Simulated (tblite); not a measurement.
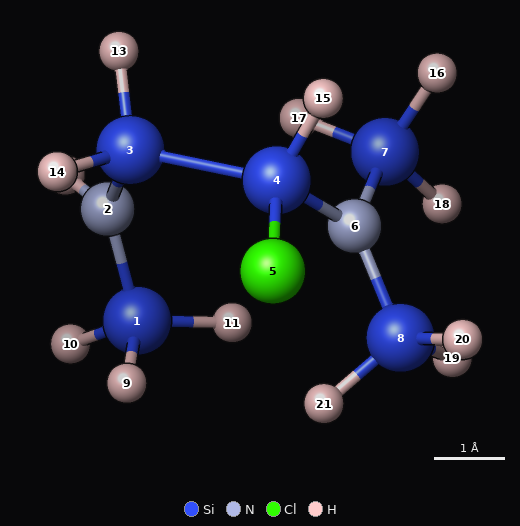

The input geometry (ball-and-stick view, seen at a tilt; atoms are numbered from 1 in the order of the input). Bond lengths as drawn: Cl–Si 2.02 Å, H–N 1.01 Å, H–Si 1.46 to 1.48 Å, N–Si 1.73 to 1.75 Å and Si–Si 2.30 Å.

Frequency calculation of Si5N2H13Cl

System: Si5N2H13Cl.
Method: GFN2-xTB harmonic vibrations, gas phase (tblite 0.8.0).

It belongs to a series of runs on one base structure; here: H on Si replaced by NHSiH3.

## The input
```
{"job": {"kind": "ir", "xc": "GFN2-xTB", "basis": "xTB"}, "charge": 0, "multiplicity": 1}
Si     1.953580     0.463305    -1.610302
N      2.044621    -1.003681    -0.683666
Si     1.606733    -1.334624     0.961016
Si    -0.318785    -0.246803     1.595560
Cl     0.085926     1.381699     2.726436
N     -1.320723     0.307014     0.280660
Si    -2.037554    -0.948637    -0.693394
Si    -1.613345     2.010765     0.007997
H      2.341969     1.582485    -0.750700
H      2.914790     0.284835    -2.702925
H      0.600565     0.650535    -2.142748
H      2.505771    -1.765363    -1.153533
H      1.447360    -2.797254     1.012495
H      2.745197    -1.009177     1.841222
H     -1.202313    -1.049507     2.461198
H     -2.989894    -1.703124     0.127983
H     -0.961655    -1.839238    -1.134557
H     -2.719048    -0.317798    -1.816913
H     -2.334314     2.113362    -1.257792
H     -2.431313     2.538292     1.101364
H     -0.326487     2.699857    -0.076590
```

The first line tells a small driver script what to run in tblite; the rest is the geometry in Å.

Run on 1 CPU thread, shared host.

Launched with:
```bash
OMP_NUM_THREADS=1 python <driver script> task.json out
```

## What the program printed
```
mode    cm-1     km/mol
  1     -18.8      0.66
  2      13.3      1.08
  3      53.2      0.35
  4      66.2      0.44
  5      69.1      0.81
  6     100.5      2.47
  7     103.5      1.09
  8     115.7      4.97
  9     124.2      0.01
 10     151.9      4.21
 11     195.3      1.12
 12     211.2      4.21
 13     229.0      3.06
 14     252.5     68.06
 15     266.3      7.21
 16     383.8     21.63
 17     437.1     21.27
 18     513.6     12.59
 19     520.5     28.06
 20     556.9      2.21
 21     566.4     21.72
 22     572.0    108.81
 23     576.0     25.58
 24     586.2     11.84
 25     596.7     40.07
 26     611.1     63.09
 27     643.2    355.04
 28     666.9     72.60
 29     680.7    261.72
 30     749.9     11.21
 31     755.5    237.17
 32     765.5    123.69
 33     773.8      5.64
 34     785.1    403.51
 35     787.1    282.39
 36     794.9    175.58
 37     799.9    540.03
 38     804.7    279.56
 39     826.3    485.07
 40     834.6    280.72
 41     945.5    425.04
 42     977.5    280.57
 43     992.4    373.88
 44    1194.5    193.92
 45    2126.3    210.79
 46    2141.4    344.85
 47    2175.6    272.02
 48    2219.0    717.98
 49    2224.1    114.26
 50    2233.8    327.03
 51    2240.7    153.63
 52    2248.3    449.37
 53    2252.2    105.51
 54    2264.5    373.84
 55    2279.1     61.99
 56    2306.0    540.89
 57    3475.2      0.40
```

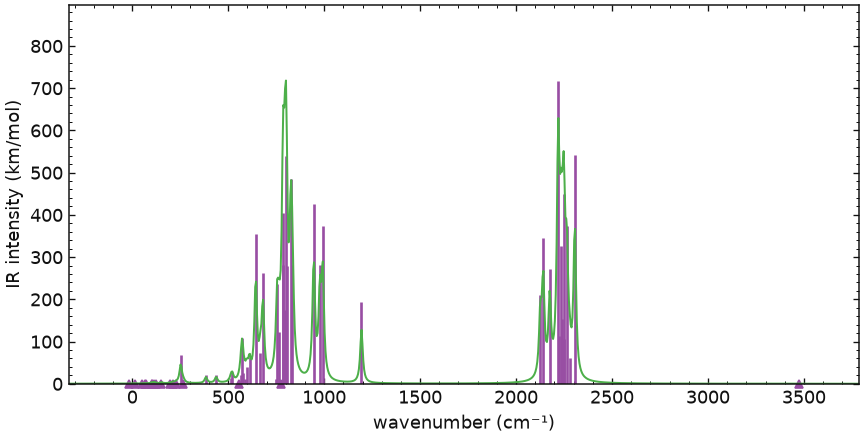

Harmonic infrared spectrum, unscaled: sticks (degenerate modes added up, dark ones marked on the axis) with a Lorentzian envelope of 16 cm⁻¹ full width, scaled to the tallest stick; imaginary modes are drawn at negative wavenumbers. 57 modes from 19i to 3475 cm⁻¹, 1 imaginary beyond 8i (19i cm⁻¹): not a clean minimum; so soft a mode can be a shallow saddle, an incomplete relaxation or noise of the force constants. The strongest line is at 2219 cm⁻¹ (718 km/mol).

## Summary

```csv
quantity,value
outcome,converged
total energy,−703.1291 eV
zero-point energy,75.5330 kcal/mol
wall time,1.6 s
peak memory,0.18 GiB
```

Hardware used: one thread of Arm Neoverse V2. The machine was shared with other jobs.
